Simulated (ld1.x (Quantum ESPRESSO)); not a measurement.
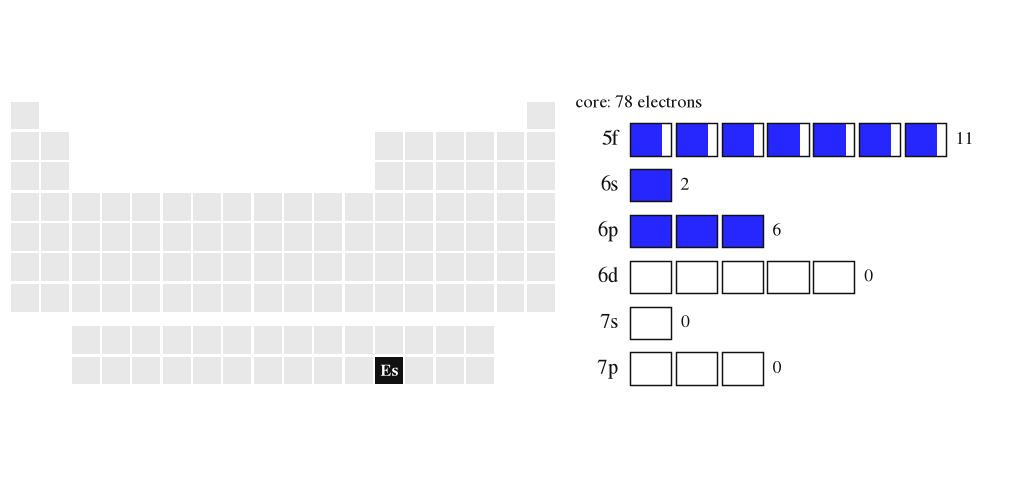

Left, the place of einsteinium in the periodic table; right, the valence shells of the reference configuration: a box for each of the 2l + 1 orbitals, shaded by the share of the shell that is filled, with the electron count at the right.

# Es: pseudopotential generation (part 1 of 2)

System: einsteinium (Es, Z = 99), core [Xe] 4f14 5d10, reference valence 5f11 6s2 6p6 6d0 7s0 7p0 (an ion of charge +2), valence charge 21.
Method: TM potential, PBE, scalar-relativistic, made with ld1.x (Quantum ESPRESSO) 7.5.

**Results in brief**

- outcome: generated
- cutoffs needed: 230 Ry and 300 Ry (the cutoffs, on a coarse ladder, from which the occupation-weighted sum of valence levels, in a spherical-Bessel basis at the reference potential, stays within 10 and 1 mRy of its value at 400 Ry); ghost states and empty shells don't enter this sum
- ghost test: no ghost state below the valence levels in the s, p, f, d channels (spherical-Bessel basis up to 400 Ry, 20 bohr box)
- largest excitation error: +3456 meV (all-electron minus pseudo) for 5f10 6s2 6p6 6d0 7s2 7p0, out of 7 test configurations
- range over which the phases arctan(r u′/u) at the test radius agree within 0.05 rad (a looser test near the poles than one of phase shifts): s: up to about -2.2 Ry; p: up to about -0.2 Ry; d: up to about 2.0 Ry; f: up to about 0.3 Ry
- hardware: 1 CPU thread, shared host
- wall time: 3.3 s

**Notes**

An excitation error of 3456 meV in its own tests makes this a poorly transferable potential. The scattering phases part by more than π/2 and stay apart in s from about 3.3 Ry: a level there is either far displaced or one that only the pseudo-atom has. In the reference test the empty 7s level comes out at −1.266 Ry against −1.145 Ry all-electron.

**Input file**
```
 &input
   title='Es', zed=99., rel=1, dft='PBE', iswitch=3,
   config='[Rn] 5f11 6d0 7s0 7p0',
   nld=4, rlderiv=2.85, eminld=-7.0, emaxld=5.0, deld=0.02
 /
 &inputp
   pseudotype=2, tm=.true., lloc=2,
   nlcc=.true., rcore=0.60,
   file_pseudopw='Es.UPF', file_wfcaegen='ae.wfc', file_wfcncgen='nc.wfc', file_beta='beta', file_chi='chi'
 /
4
6S  1  0   2.00   0.00  2.64  2.64  0.0
6P  2  1   6.00   0.00  1.80  1.80  0.0
5F  4  3  11.00   0.00  0.90  0.90  0.0
6D  3  2   0.00   0.00  2.40  2.40  0.0
 &test
   configts(1)='5f11 6s2 6p6 6d0 7s0 7p0'
 /
```

**Input of the test run**
```
 &input
   title='Es', zed=99., rel=1, dft='PBE', iswitch=2,
   config='[Rn] 5f11 6d0 7s0 7p0'
 /
 &test
   file_pseudo='Es.UPF', nconf=8,
   configts(1)='5f11 6s2 6p6 6d0 7s0 7p0',
   configts(2)='5f11 6s2 6p6 6d0 7s2 7p0',
   configts(3)='5f11 6s2 6p6 6d0 7s1 7p0',
   configts(4)='5f10 6s2 6p6 6d0 7s0 7p0',
   configts(5)='5f11 6s2 6p6 6d0.5 7s1.5 7p0',
   configts(6)='5f10 6s2 6p6 6d0 7s2 7p0',
   configts(7)='5f10 6s2 6p6 6d1 7s1 7p0',
   configts(8)='5f11 6s2 6p6 6d1 7s1 7p0'
 /
```

Launched with:
```bash
ld1.x < Es.in > Es.out
```

**The program's output**
```
     Program LD1 v.7.5
     --------------------------- All-electron run ----------------------------

     Es
     scalar relativistic calculation

     atomic number is 99.00
     dft =PBE   lsd =0 sic =0 latt =0  beta=0.20 tr2=1.0E-14
     Exchange-correlation= PBE
                           (   1   4   3   4   0   0   0)
     mesh =1297 r(mesh) =  99.97100 a.u. xmin = -7.00 dx = 0.01250
     1 Ry =  13.60569312 eV, c = 137.03599908

     n l     nl                  e(Ry)          e(Ha)          e(eV)
     1 0     1S 1( 2.00)    -10245.0108     -5122.5054   -139390.4736
     2 0     2S 1( 2.00)     -1972.2459      -986.1230    -26833.7728
     2 1     2P 1( 6.00)     -1588.6969      -794.3484    -21615.3221
     3 0     3S 1( 2.00)      -510.0707      -255.0354     -6939.8656
     3 1     3P 1( 6.00)      -405.5288      -202.7644     -5517.5005
     4 0     4S 1( 2.00)      -136.0726       -68.0363     -1851.3621
     4 1     4P 1( 6.00)      -102.0811       -51.0405     -1388.8839
     3 2     3D 1(10.00)      -325.7849      -162.8925     -4432.5297
     5 0     5S 1( 2.00)       -31.9050       -15.9525      -434.0895
     5 1     5P 1( 6.00)       -21.0619       -10.5309      -286.5612
     4 2     4D 1(10.00)       -71.7062       -35.8531      -975.6124
     6 0     6S 1( 2.00)        -5.3487        -2.6743       -72.7721
     5 2     5D 1(10.00)       -10.7268        -5.3634      -145.9458
     4 3     4F 1(14.00)       -40.7906       -20.3953      -554.9845
     6 1     6P 1( 6.00)        -2.8703        -1.4352       -39.0526
     5 3     5F 1(11.00)        -1.3983        -0.6991       -19.0247
     6 2     6D 1( 0.00)        -0.9608        -0.4804       -13.0723
     7 0     7S 1( 0.00)        -1.1446        -0.5723       -15.5725
     7 1     7P 1( 0.00)        -0.7333        -0.3667        -9.9774

     final scf error:  2.6E-15 reached in  29 iterations

     Etot =  -67660.642798 Ry,  -33830.321399 Ha, -920569.942412 eV

     Ekin =   82663.631196 Ry,   41331.815598 Ha, 1124695.998479 eV
     Encl = -174047.260066 Ry,  -87023.630033 Ha,-2368033.609349 eV
     Eh   =   24803.436346 Ry,   12401.718173 Ha,  337467.943319 eV
     Exc  =   -1080.450274 Ry,    -540.225137 Ha,  -14700.274861 eV

     normalization and overlap integrals

     s(1S/1S) =  1.000000  <r> =   0.0122  <r2> =    0.0002  r(max) =   0.0070
     s(2S/2S) =  1.000000  <r> =   0.0510  <r2> =    0.0031  r(max) =   0.0431
     s(2P/2P) =  1.000000  <r> =   0.0487  <r2> =    0.0029  r(max) =   0.0375
     s(3S/3S) =  1.000000  <r> =   0.1320  <r2> =    0.0200  r(max) =   0.1215
     s(3P/3P) =  1.000000  <r> =   0.1382  <r2> =    0.0222  r(max) =   0.1262
     s(4S/4S) =  1.000000  <r> =   0.2837  <r2> =    0.0908  r(max) =   0.2705
     s(4P/4P) =  1.000000  <r> =   0.3093  <r2> =    0.1086  r(max) =   0.2952
     s(3D/3D) =  1.000000  <r> =   0.1262  <r2> =    0.0186  r(max) =   0.1046
     s(5S/5S) =  1.000000  <r> =   0.5772  <r2> =    0.3724  r(max) =   0.5515
     s(5P/5P) =  1.000000  <r> =   0.6550  <r2> =    0.4815  r(max) =   0.6172
     s(4D/4D) =  1.000000  <r> =   0.3197  <r2> =    0.1175  r(max) =   0.2952
     s(6S/6S) =  1.000000  <r> =   1.2751  <r2> =    1.8180  r(max) =   1.1675
     s(5D/5D) =  1.000000  <r> =   0.7580  <r2> =    0.6526  r(max) =   0.6907
     s(4F/4F) =  1.000000  <r> =   0.3100  <r2> =    0.1117  r(max) =   0.2541
     s(6P/6P) =  1.000000  <r> =   1.6201  <r2> =    2.9590  r(max) =   1.4260
     s(5F/5F) =  1.000000  <r> =   1.1433  <r2> =    1.6192  r(max) =   0.8436
     s(6D/6D) =  1.000000  <r> =   2.6692  <r2> =    8.2496  r(max) =   2.1274
     s(7S/7S) =  1.000000  <r> =   3.2546  <r2> =   11.7977  r(max) =   2.9078
     s(7P/7P) =  1.000000  <r> =   4.2721  <r2> =   20.3576  r(max) =   3.8763

     ------------------------ End of All-electron run ------------------------

     --------------------- Generating NC pseudopotential ---------------------

      Generating local pot.: lloc=2, matching radius rcloc =   2.4000

      Computing core charge for nlcc:

       r > 0.60 : true rho core
       r < 0.60 : rho core = a sin(br)/r    a=  85.54  b=   3.64

      Integrated core pseudo-charge :  26.17

      Wfc   6S  rcut= 2.664  Using Troullier-Martins method

      Wfc   6P  rcut= 1.786  Using Troullier-Martins method

      Wfc   5F  rcut= 0.909  Using Troullier-Martins method

     ------------------- End of pseudopotential generation -------------------

     --------------------------- All-electron run ----------------------------

     Es
     scalar relativistic calculation

     atomic number is 99.00
     dft =PBE   lsd =0 sic =0 latt =0  beta=0.20 tr2=1.0E-14
     Exchange-correlation= PBE
                           (   1   4   3   4   0   0   0)
     mesh =1297 r(mesh) =  99.97100 a.u. xmin = -7.00 dx = 0.01250
     1 Ry =  13.60569312 eV, c = 137.03599908

     n l     nl                  e(Ry)          e(Ha)          e(eV)
     1 0     1S 1( 2.00)    -10245.0108     -5122.5054   -139390.4736
     2 0     2S 1( 2.00)     -1972.2459      -986.1230    -26833.7728
     2 1     2P 1( 6.00)     -1588.6969      -794.3484    -21615.3221
     3 0     3S 1( 2.00)      -510.0707      -255.0354     -6939.8656
     3 1     3P 1( 6.00)      -405.5288      -202.7644     -5517.5005
     4 0     4S 1( 2.00)      -136.0726       -68.0363     -1851.3621
     4 1     4P 1( 6.00)      -102.0811       -51.0405     -1388.8839
     3 2     3D 1(10.00)      -325.7849      -162.8925     -4432.5297
     5 0     5S 1( 2.00)       -31.9050       -15.9525      -434.0895
     5 1     5P 1( 6.00)       -21.0619       -10.5309      -286.5612
     4 2     4D 1(10.00)       -71.7062       -35.8531      -975.6124
     6 0     6S 1( 2.00)        -5.3487        -2.6743       -72.7721
     5 2     5D 1(10.00)       -10.7268        -5.3634      -145.9458
     4 3     4F 1(14.00)       -40.7906       -20.3953      -554.9845
     6 1     6P 1( 6.00)        -2.8703        -1.4352       -39.0526
     5 3     5F 1(11.00)        -1.3983        -0.6991       -19.0247
     6 2     6D 1( 0.00)        -0.9608        -0.4804       -13.0723
     7 0     7S 1( 0.00)        -1.1446        -0.5723       -15.5725
     7 1     7P 1( 0.00)        -0.7333        -0.3667        -9.9774

     final scf error:  2.6E-15 reached in  29 iterations

     Etot =  -67660.642798 Ry,  -33830.321399 Ha, -920569.942412 eV

     Ekin =   82663.631196 Ry,   41331.815598 Ha, 1124695.998479 eV
     Encl = -174047.260066 Ry,  -87023.630033 Ha,-2368033.609349 eV
     Eh   =   24803.436346 Ry,   12401.718173 Ha,  337467.943319 eV
     Exc  =   -1080.450274 Ry,    -540.225137 Ha,  -14700.274861 eV

     normalization and overlap integrals

     s(1S/1S) =  1.000000  <r> =   0.0122  <r2> =    0.0002  r(max) =   0.0070
     s(2S/2S) =  1.000000  <r> =   0.0510  <r2> =    0.0031  r(max) =   0.0431
     s(2P/2P) =  1.000000  <r> =   0.0487  <r2> =    0.0029  r(max) =   0.0375
     s(3S/3S) =  1.000000  <r> =   0.1320  <r2> =    0.0200  r(max) =   0.1215
     s(3P/3P) =  1.000000  <r> =   0.1382  <r2> =    0.0222  r(max) =   0.1262
     s(4S/4S) =  1.000000  <r> =   0.2837  <r2> =    0.0908  r(max) =   0.2705
     s(4P/4P) =  1.000000  <r> =   0.3093  <r2> =    0.1086  r(max) =   0.2952
     s(3D/3D) =  1.000000  <r> =   0.1262  <r2> =    0.0186  r(max) =   0.1046
     s(5S/5S) =  1.000000  <r> =   0.5772  <r2> =    0.3724  r(max) =   0.5515
     s(5P/5P) =  1.000000  <r> =   0.6550  <r2> =    0.4815  r(max) =   0.6172
     s(4D/4D) =  1.000000  <r> =   0.3197  <r2> =    0.1175  r(max) =   0.2952
     s(6S/6S) =  1.000000  <r> =   1.2751  <r2> =    1.8180  r(max) =   1.1675
     s(5D/5D) =  1.000000  <r> =   0.7580  <r2> =    0.6526  r(max) =   0.6907
     s(4F/4F) =  1.000000  <r> =   0.3100  <r2> =    0.1117  r(max) =   0.2541
     s(6P/6P) =  1.000000  <r> =   1.6201  <r2> =    2.9590  r(max) =   1.4260
     s(5F/5F) =  1.000000  <r> =   1.1433  <r2> =    1.6192  r(max) =   0.8436
     s(6D/6D) =  1.000000  <r> =   2.6692  <r2> =    8.2496  r(max) =   2.1274
     s(7S/7S) =  1.000000  <r> =   3.2546  <r2> =   11.7977  r(max) =   2.9078
     s(7P/7P) =  1.000000  <r> =   4.2721  <r2> =   20.3576  r(max) =   3.8763

     ------------------------ End of All-electron run ------------------------

     Computing logarithmic derivative in   2.85379
     Computing logarithmic derivative in   2.85379
     Computing the partial wave expansion
     R is outside the sphere for l=    0 j= 0.00
     R is outside the sphere for l=    1 j= 0.00
       no projector for channel:   2
     R is outside the sphere for l=    3 j= 0.00

     ---------------------- Testing the pseudopotential ----------------------

     Es
     scalar relativistic calculation

     atomic number is 99.00   valence charge is 21.00
     dft =PBE   lsd =0 sic =0 latt =0  beta=0.20 tr2=1.0E-14
     mesh =1297 r(mesh) =  99.97100 xmin = -7.00 dx = 0.01250

     n l     nl             e AE (Ry)        e PS (Ry)    De AE-PS (Ry)
     4 3     5F   1(11.00)       -1.39829       -1.39783       -0.00045
     1 0     6S   1( 2.00)       -5.34865       -5.34865       -0.00000
     2 1     6P   1( 6.00)       -2.87031       -2.87032        0.00001
     3 2     6D   1( 0.00)       -0.96080       -0.96080       -0.00000
     2 0     7S   1( 0.00)       -1.14456       -1.26639        0.12184  !
     3 1     7P   1( 0.00)       -0.73333       -0.73826        0.00494

     eps = 2.3E-15  iter =  7

     Etot =  -67660.642798 Ry,  -33830.321399 Ha, -920569.942412 eV
     Etotps =  -372.333501 Ry,    -186.166750 Ha,   -5065.855348 eV

     Ekin =     212.744908 Ry,     106.372454 Ha,    2894.541938 eV
     Encl =    -552.338183 Ry,    -276.169091 Ha,   -7514.943812 eV
     Ehrt =     250.995043 Ry,     125.497521 Ha,    3414.961524 eV
     Ecxc =    -122.735890 Ry,     -61.367945 Ha,   -1669.906852 eV
     (Ecc =     -83.073868 Ry,     -41.536934 Ha,   -1130.277552 eV)
     Epseu=    -160.999379 Ry,     -80.499690 Ha,   -2190.508147 eV

     ---------------------- End of pseudopotential test ----------------------
```

**Output of the test run (extracts)**
```
     ---------------------- Testing the pseudopotential ----------------------

     Es
     scalar relativistic calculation

     atomic number is 99.00   valence charge is 21.00
     dft =PBE   lsd =0 sic =0 latt =0  beta=0.20 tr2=1.0E-14
     mesh =1297 r(mesh) =  99.97100 xmin = -7.00 dx = 0.01250

     n l     nl             e AE (Ry)        e PS (Ry)    De AE-PS (Ry)
     4 3     5F   1(11.00)       -1.39829       -1.39783       -0.00045
     1 0     6S   1( 2.00)       -5.34865       -5.34865       -0.00000
     2 1     6P   1( 6.00)       -2.87031       -2.87032        0.00001
     3 2     6D   1( 0.00)       -0.96080       -0.96080       -0.00000
     2 0     7S   1( 0.00)       -1.14456       -1.26639        0.12184  !
     3 1     7P   1( 0.00)       -0.73333       -0.73826        0.00494

     eps = 4.2E-15  iter =  8

     Etot =  -67660.642798 Ry,  -33830.321399 Ha, -920569.942416 eV
     Etotps =  -372.333502 Ry,    -186.166751 Ha,   -5065.855374 eV

     Ekin =     212.744907 Ry,     106.372454 Ha,    2894.541920 eV
     Encl =    -552.338183 Ry,    -276.169092 Ha,   -7514.943823 eV
     Ehrt =     250.995043 Ry,     125.497522 Ha,    3414.961535 eV
     Ecxc =    -122.735890 Ry,     -61.367945 Ha,   -1669.906853 eV
     (Ecc =     -83.073868 Ry,     -41.536934 Ha,   -1130.277552 eV)
     Epseu=    -160.999380 Ry,     -80.499690 Ha,   -2190.508152 eV

     ---------------------- End of pseudopotential test ----------------------

     ---------------------- Testing the pseudopotential ----------------------

     Es
     scalar relativistic calculation

     atomic number is 99.00   valence charge is 21.00
     dft =PBE   lsd =0 sic =0 latt =0  beta=0.20 tr2=1.0E-14
     mesh =1297 r(mesh) =  99.97100 xmin = -7.00 dx = 0.01250

     n l     nl             e AE (Ry)        e PS (Ry)    De AE-PS (Ry)
     4 3     5F   1(11.00)       -0.33286       -0.23861       -0.09426  !
     1 0     6S   1( 2.00)       -4.27498       -4.18205       -0.09293  !
     2 1     6P   1( 6.00)       -1.80269       -1.72273       -0.07996  !
     3 2     6D   1( 0.00)       -0.04597       -0.01379       -0.03218  !
     2 0     7S   1( 2.00)       -0.29459       -0.32120        0.02661  !
     3 1     7P   1( 0.00)       -0.06251       -0.04255       -0.01996  !

     eps = 7.4E-15  iter = 13

     Etot =  -67662.049794 Ry,  -33831.024897 Ha, -920589.085576 eV
     Etotps =  -373.879865 Ry,    -186.939932 Ha,   -5086.894705 eV
     dEtot_ae =      -1.406996 Ry
     dEtot_ps =      -1.546362 Ry,   Delta E=       0.139366 Ry

     Ekin =     210.746621 Ry,     105.373311 Ha,    2867.353857 eV
     Encl =    -576.753134 Ry,    -288.376567 Ha,   -7847.126143 eV
     Ehrt =     274.083730 Ry,     137.041865 Ha,    3729.099118 eV
     Ecxc =    -123.542968 Ry,     -61.771484 Ha,   -1680.887709 eV
     (Ecc =     -83.073868 Ry,     -41.536934 Ha,   -1130.277552 eV)
     Epseu=    -158.414114 Ry,     -79.207057 Ha,   -2155.333828 eV

     ---------------------- End of pseudopotential test ----------------------

     ---------------------- Testing the pseudopotential ----------------------

     Es
     scalar relativistic calculation

     atomic number is 99.00   valence charge is 21.00
     dft =PBE   lsd =0 sic =0 latt =0  beta=0.20 tr2=1.0E-14
     mesh =1297 r(mesh) =  99.97100 xmin = -7.00 dx = 0.01250

     n l     nl             e AE (Ry)        e PS (Ry)    De AE-PS (Ry)
     4 3     5F   1(11.00)       -0.82727       -0.77226       -0.05501  !
     1 0     6S   1( 2.00)       -4.77282       -4.71901       -0.05380  !
     2 1     6P   1( 6.00)       -2.29937       -2.25490       -0.04447  !
     3 2     6D   1( 0.00)       -0.46540       -0.43748       -0.02792  !
     2 0     7S   1( 1.00)       -0.69528       -0.76242        0.06715  !
     3 1     7P   1( 0.00)       -0.37707       -0.36253       -0.01454  !

     eps = 2.5E-15  iter = 16

     Etot =  -67661.560071 Ry,  -33830.780036 Ha, -920582.422552 eV
     Etotps =  -373.343987 Ry,    -186.671994 Ha,   -5079.603720 eV
     dEtot_ae =      -0.917273 Ry
     dEtot_ps =      -1.010485 Ry,   Delta E=       0.093212 Ry

     Ekin =     211.609755 Ry,     105.804877 Ha,    2879.097385 eV
     Encl =    -565.506791 Ry,    -282.753395 Ha,   -7694.111854 eV
     Ehrt =     263.186109 Ry,     131.593055 Ha,    3580.829435 eV
     Ecxc =    -123.179804 Ry,     -61.589902 Ha,   -1675.946618 eV
     (Ecc =     -83.073868 Ry,     -41.536934 Ha,   -1130.277552 eV)
     Epseu=    -159.453256 Ry,     -79.726628 Ha,   -2169.472068 eV

     ---------------------- End of pseudopotential test ----------------------

     ---------------------- Testing the pseudopotential ----------------------

     Es
     scalar relativistic calculation

     atomic number is 99.00   valence charge is 21.00
     dft =PBE   lsd =0 sic =0 latt =0  beta=0.20 tr2=1.0E-14
     mesh =1297 r(mesh) =  99.97100 xmin = -7.00 dx = 0.01250

     n l     nl             e AE (Ry)        e PS (Ry)    De AE-PS (Ry)
     4 3     5F   1(10.00)       -2.48922       -2.49784        0.00862  !
     1 0     6S   1( 2.00)       -6.40609       -6.43757        0.03148  !
     2 1     6P   1( 6.00)       -3.84053       -3.83874       -0.00179
     3 2     6D   1( 0.00)       -1.72349       -1.72034       -0.00315
     2 0     7S   1( 0.00)       -1.78315       -1.98136        0.19821  !
     3 1     7P   1( 0.00)       -1.25099       -1.26362        0.01263  !

     eps = 9.9E-15  iter = 11

     Etot =  -67658.706263 Ry,  -33829.353131 Ha, -920543.594507 eV
     Etotps =  -370.396506 Ry,    -185.198253 Ha,   -5039.501197 eV
     dEtot_ae =       1.936536 Ry
     dEtot_ps =       1.936996 Ry,   Delta E=      -0.000461 Ry

     Ekin =     203.697784 Ry,     101.848892 Ha,    2771.449534 eV
     Encl =    -529.800612 Ry,    -264.900306 Ha,   -7208.304541 eV
     Ehrt =     231.164544 Ry,     115.582272 Ha,    3145.153841 eV
     Ecxc =    -121.362078 Ry,     -60.681039 Ha,   -1651.215187 eV
     (Ecc =     -83.073868 Ry,     -41.536934 Ha,   -1130.277552 eV)
     Epseu=    -154.096144 Ry,     -77.048072 Ha,   -2096.584844 eV

     ---------------------- End of pseudopotential test ----------------------
```

(Continued in part 2.)
